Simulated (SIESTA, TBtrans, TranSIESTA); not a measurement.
# Transport through Na chain with one C atom in line (relaxed at zero bias, lead layers held), part 4 of 4

Which level of theory is enough for the transmission of Na chain with one C atom in line (relaxed at zero bias, lead layers held)? The current runs along the third cell vector; the first and last atoms are layers of the leads.

SIESTA 5.4.2, TranSIESTA 5.4.2 and TBtrans 5.4.2; PBE, numerical atomic orbitals (DZP), PseudoDojo norm-conserving files converted to PSML; other levels are named step by step (the session's first sound run).

So far, transmission at the Fermi level: step 5 (T(E) at 0 V, case PBE, DZP) 0.522; step 7 (transmission at zero bias, case basis TZP) 0.520; step 9 (transmission at zero bias, case basis TZP, energy shift 0.002 Ry) 0.497; step 11 (T(E) at 0 V, case periodic cell) 0.390; step 13 (transmission at zero bias, case basis SZ) 0.448. Also open channels of the lead: 1.000 in steps 5, 7, 11 and 13.

## Step 14: Levels compared

This step: transmission of one junction over levels of basis, functional and code, with cost (SIESTA post-processed).

The levels are set side by side. They share one geometry, unless a row names other leads, so they differ by the settings that each row names.

Times from shared hosts. Ladder, by row:

| level | program | T at E_F, sum over listed spins | conductance (G0) | r.m.s. of T(E) from the first row | core-minutes, all zero-bias steps |
| --- | --- | --- | --- | --- | --- |
| PBE, DZP | TBtrans | 0.5217 | 0.5203 | 0 | 3.5 |
| basis TZP | TBtrans | 0.52 | 0.5186 | 0.01755 | 3.41 |
| basis TZP, energy shift 0.002 Ry | TBtrans | 0.4968 | 0.4955 | 0.07988 | 8.75 |
| periodic cell | TBtrans | 0.3901 | 0.3908 | 0.1167 | 2.34 |
| basis SZ | TBtrans | 0.4478 | 0.4491 | 0.1446 | 9.32 |

1e-10 stands for smaller values and for energies where a level's lead has no channel. Table of transmission by energy, zero at the Fermi level:

| energy (eV) | PBE, DZP | basis TZP | basis TZP, energy shift 0.002 Ry | periodic cell | basis SZ |
| --- | --- | --- | --- | --- | --- |
| -2.000 | 1.0e-10 | 1.0e-10 | 1.0e-10 | 1.0e-10 | 1.0e-10 |
| -1.500 | 1.0e-10 | 1.0e-10 | 1.0e-10 | 1.0e-10 | 1.0e-10 |
| -1.000 | 1.0e-10 | 1.0e-10 | 1.0e-10 | 1.0e-10 | 1.0e-10 |
| -0.850 | 0.786 | 0.920 | 0.320 | 0.843 | 0.0686 |
| -0.825 | 0.968 | 0.885 | 0.736 | 0.910 | 0.0913 |
| -0.800 | 0.754 | 0.658 | 0.983 | 0.928 | 0.118 |
| -0.775 | 0.601 | 0.530 | 0.970 | 0.928 | 0.148 |
| -0.500 | 0.496 | 0.485 | 0.573 | 0.679 | 0.603 |
| -0.225 | 0.620 | 0.618 | 0.579 | 0.480 | 0.620 |
| 0.000 | 0.522 | 0.520 | 0.497 | 0.390 | 0.448 |
| 0.500 | 0.236 | 0.234 | 0.247 | 0.274 | 0.252 |
| 1.000 | 0.170 | 0.170 | 0.189 | 0.209 | 0.251 |
| 1.500 | 0.188 | 0.189 | 0.212 | 0.172 | 0.329 |
| 2.000 | 0.175 | 0.175 | 0.199 | 0.136 | 0.439 |

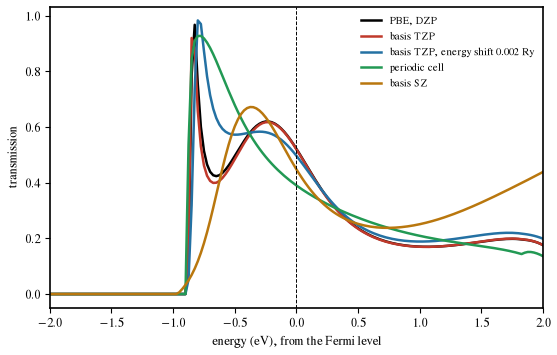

Transmission against energy.

## Step 15: Self-consistent junction, 0 V: circle = 10

This step: PBE, numerical atomic orbitals (DZP), PseudoDojo norm-conserving files converted to PSML; open system by non-equilibrium Green functions (TranSIESTA 5.4.2).

Changed here: circle 10. The number of points on the complex contour sets how well the equilibrium density is summed.

The input, DEV.fdf:

```
SystemLabel DEV
NumberOfAtoms 11
NumberOfSpecies 2
%block ChemicalSpeciesLabel
  1 11 Na
  2 6 C
%endblock ChemicalSpeciesLabel
LatticeConstant 1.0 Ang
%block LatticeVectors
  9.000000 0.000000 0.000000
  0.000000 9.000000 0.000000
  0.000000 0.000000 33.988400
%endblock LatticeVectors
AtomicCoordinatesFormat Ang
%block AtomicCoordinatesAndAtomicSpecies
  4.500000 4.500000 1.650000 1
  4.500000 4.500000 4.950000 1
  4.500000 4.500000 8.250000 1
  4.500000 4.500000 11.372530 1
  4.500000 4.500000 14.659329 1
  4.500000 4.500000 16.994198 2
  4.500000 4.500000 19.329071 1
  4.500000 4.500000 22.615872 1
  4.500000 4.500000 25.738400 1
  4.500000 4.500000 29.038400 1
  4.500000 4.500000 32.338400 1
%endblock AtomicCoordinatesAndAtomicSpecies
XC.Functional GGA
XC.Authors PBE
PAO.BasisSize DZP
PAO.EnergyShift 0.01 Ry
PAO.SplitNorm 0.15
Mesh.Cutoff 300 Ry
ElectronicTemperature 300 K
Spin non-polarized
MaxSCFIterations 200
SCF.MustConverge true
SCF.DM.Tolerance 0.002
SCF.H.Tolerance 0.03 eV
TS.SCF.DM.Tolerance 0.0001
TS.SCF.H.Tolerance 2.205e-04 Ry
SCF.Mixer.Method Pulay
SCF.Mixer.Weight 0.1
SCF.Mixer.History 10
WriteMullikenPop 1
%block kgrid.MonkhorstPack
  1 0 0 0.0
  0 1 0 0.0
  0 0 5 0.0
%endblock kgrid.MonkhorstPack
%block TS.Elecs
  Left
  Right
%endblock TS.Elecs
%block TS.Elec.Left
  HS ELEC.TSHS
  DM-init bulk
  chemical-potential Left
  semi-inf-direction -A3
  electrode-position 1
  bulk true
  Eta 0.0001 eV
  Out-of-core true
  tbt.Out-of-core false
%endblock TS.Elec.Left
%block TS.Elec.Right
  HS ELEC.TSHS
  DM-init bulk
  chemical-potential Right
  semi-inf-direction +A3
  electrode-position end -1
  bulk true
  Eta 0.0001 eV
  Out-of-core true
  tbt.Out-of-core false
%endblock TS.Elec.Right
%block TS.ChemPots
  Left
  Right
%endblock TS.ChemPots
%block TS.ChemPot.Left
  mu V/2
  contour.eq
    begin
      C-Left
      T-Left
    end
%endblock TS.ChemPot.Left
%block TS.Contour.C-Left
  part circle
  from -80.0 eV + V/2 to -10 kT + V/2
  points 10
  method g-legendre
%endblock TS.Contour.C-Left
%block TS.Contour.T-Left
  part tail
  from prev to inf
  points 10
  method g-fermi
%endblock TS.Contour.T-Left
%block TS.ChemPot.Right
  mu -V/2
  contour.eq
    begin
      C-Right
      T-Right
    end
%endblock TS.ChemPot.Right
%block TS.Contour.C-Right
  part circle
  from -80.0 eV - V/2 to -10 kT - V/2
  points 10
  method g-legendre
%endblock TS.Contour.C-Right
%block TS.Contour.T-Right
  part tail
  from prev to inf
  points 10
  method g-fermi
%endblock TS.Contour.T-Right
TS.Elecs.Neglect.Principal true
TS.Contours.Eq.Pole 2.5 eV
%block TS.Contours.nEq
  neq
%endblock TS.Contours.nEq
%block TS.Contour.nEq.neq
  part line
  from -|V|/2 - 5 kT to |V|/2 + 5 kT
  delta 0.02 eV
  method mid-rule
%endblock TS.Contour.nEq.neq
SaveElectrostaticPotential true
DM.UseSaveDM true
SolutionMethod transiesta
TS.Voltage 0 eV
TS.SCF.dQ.Converge false
TS.Contours.nEq.Eta 0.005 eV
```

On the command line:

```bash
> OMP_NUM_THREADS=1 mpirun -n 4 siesta DEV.fdf > dzp.v0.scf0.out
```

What it wrote:

```text
[...]
initatomlists: Number of atoms, orbitals, and projectors:     11   103    88
siesta: k-grid: Number of k-points = 3
ts: Voltage                                         =    0.0000 Volts
Attempting to read DM, EDM from TSDE file... Failed...
Attempting to read DM from file... Failed...
InitMesh: MESH = 96 x 96 x 360 = 3317760
[...]
iscf     Eharris(eV)        E_KS(eV)     FreeEng(eV)     dDmax    Ef(eV) dHmax(eV)
[...]
ts-scf:   23   -14716.416507   -14716.450922   -14716.450922  0.007962 -2.692907  0.002537
[...]
ts-q:    39.831    26.670     0.302    26.670     0.302  0.104E+00
ts-scf:   26   -14716.450553   -14716.450739   -14716.450739  0.000067 -2.692907  0.000974
[...]
SCF Convergence by DM+H criterion
max |DM_out - DM_in|         :     0.0000673232
max |H_out - H_in|      (eV) :     0.0009735727
     Q(TS) - Q(dev)          :     0.1044057061
SCF cycle converged after 26 iterations
Total charge                  [Q]  :     94.10441
Excess charge                [dQ]  :  1.04406E-01
siesta:         Total =  -12581.204906
siesta:         Fermi =      -2.692907
dhscf: Vacuum level (max, mean) =    0.386560    0.110608 eV
Job completed
```

Run time: 49 s. Hardware: 4 MPI ranks of Arm Neoverse V1, shared host; peak memory 1.2 GiB.

The open region is not held to a fixed charge; it ends 0.10 electron over neutrality, which is much: levels can be shifted.

## Step 16: Transmission at zero bias: circle = 10

This step: PBE, numerical atomic orbitals (DZP), PseudoDojo norm-conserving files converted to PSML; open system by non-equilibrium Green functions (TBtrans 5.4.2).

The input, TBT.fdf:

```
TS.Voltage 0 eV
%block TBT.k
  1 0 0 0.0
  0 1 0 0.0
  0 0 1 0.0
%endblock TBT.k
%block TBT.Contour.line
  from -2.0125 eV to 2.0125 eV
  delta 0.025 eV
  method mid-rule
%endblock TBT.Contour.line
TBT.T.Bulk true
TBT.DOS.Gf true
TBT.T.Eig 3
TBT.Elecs.Eta 0.0001 eV
TBT.DOS.A true
TBT.Current.Orb true
%include DEV.fdf
```

On the command line:

```bash
> OMP_NUM_THREADS=1 mpirun -n 4 tbtrans TBT.fdf > dzp.v0.tbt0.out
```

What it wrote:

```text
[set-up: chosen lines alone; mixer, timer, moment and ruler lines and repeats of a warning are left out throughout]
                           *  WELCOME TO TBtrans  *
reinit: Reading from file TBT.fdf
reinit: System Label: DEV
tbt: Number of transport k-points = 1
tbt: Electronic temperature (reference)             =  300.0000 K
tbt: No applied bias
tbt:           >> Electrodes <<
tbt: >> Left
tbt:   Chemical shift                               =    0.000000 eV
tbt:   Electronic temperature                       =  300.000000 K
[...]
tbt:   Chemical shift                               =    0.000000 eV
tbt:   Electronic temperature                       =  300.000000 K
tbt:   Electrode self-energy imaginary Eta          =  0.1000E-03 eV
ts:              >> TBtrans contour <<
 Left principal cell is perfect!
 Right principal cell is perfect!
Region (5): [A]-device
  [ 4 -- 8 ]
  [ 1 -- 3 ]
  [ 4 -- 5 ]
  [ 9 -- 11 ]
  [ 7 -- 8 ]
Region (3): [TRI] device region
tbt: [memory] sum of electrode and sparse: 199.535 kB
tbt: Estimated file size of DEV.TBT.nc: 1.314 MB
[...]
Currents (ensure entire Fermi function window):
Left -> Right, V [V] / I [A]:  0.00000     V /  0.00000     A
Left -> Right, V [V] / P [W]:  0.00000     V /  0.00000     W
```

The job ended after 0.82 s (4 MPI ranks; peak memory 0.22 GiB).

One spin; set to 0 where a lead has no channel. The transmission by energy, zero at the Fermi level:

| energy (eV) | transmission |
| --- | --- |
| -2.0000 | 0 |
| -1.7500 | 0 |
| -1.5000 | 0 |
| -1.2500 | 0 |
| -1.0000 | 0 |
| -0.8250 | 0.963 |
| -0.7500 | 0.503 |
| -0.5000 | 0.490 |
| -0.2500 | 0.620 |
| 0.0000 | 0.524 |
| 0.2500 | 0.347 |
| 0.5000 | 0.236 |
| 0.7500 | 0.186 |
| 1.0000 | 0.170 |
| 1.2500 | 0.174 |
| 1.5000 | 0.188 |
| 1.7500 | 0.198 |
| 2.0000 | 0.176 |

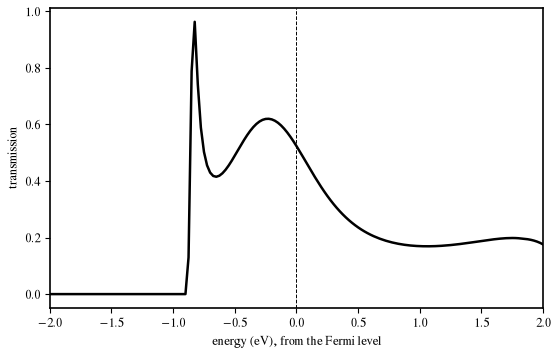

Transmission, plotted against energy.

The conductance is 0.522 G0, within 0.5 % of that of the case PBE, DZP. At the Fermi level one eigenchannel carries it, with T = 0.52. By hand: Mott's formula S = −(π²k²T/3e) d ln T/dE has the factor 7.33 µV/K × eV at 300 K; T(−0.05 eV) = 0.5570 and T(+0.05 eV) = 0.4874 give a slope of -1.33 per eV and S ≈ 9.78 µV/K, against 9.50 from the full integral.

## Step 17: Summary of results

```json
{
 "conductance, PBE, DZP": "0.520 G₀",
 "conductance, basis TZP": "0.519 G₀",
 "conductance, basis TZP, energy shift 0.002 Ry": "0.495 G₀",
 "conductance, periodic cell": "0.391 G₀",
 "conductance, basis SZ": "0.449 G₀",
 "conductance, circle 10, no harm here": "0.522 G₀",
 "largest force component left on a free atom in the relaxation shown, at its settings": "0.0193 eV/Å"
}
```

What this shows: The conductance is 0.520 G0 by PBE, DZP and spans 0.391 (periodic cell) to 0.520 G0 (PBE, DZP) over the 5 levels of the ladder counted here; side tests aren't counted. So the choice matters moderately. In the case PBE, DZP the junction passes 52 % of what the lead's channels allow. Among rungs that give a conductance the cost spans 2.3 to 9.3 core-minutes on shared hosts, where costs within about 30 % count as alike and the number of cycles enters too; among the ladder's rungs the cheapest within 10 % of the conductance by PBE, DZP is basis TZP or PBE, DZP, a match at the Fermi level that need not hold over the whole curve. The open region's charge is off by over 0.1 electron in 3 of the runs shown, so levels there can be shifted. The leads are evenly spaced chains of single atoms, an idealisation: real ones can dimerise or buckle, and some carry moments. Of the session's 20 records, 5 are not shown: repeated electrode runs and relaxations, cycles of the same form as earlier ones, some side tests of settings, or summaries that rest on unsound runs.

[Logs are printed without paths, hosts, clocks, repeated set-up lines and the standing remarks that a program may print on its own settings, such as how far it seeks lower states.]

[Hosts, paths, dates, database ids (printed as entryN), source tags and the programs' standing remarks are cut or masked in the printed files.]

[The hand estimate by Mott's formula is printed only where it lies within 25 % of the full integral.]
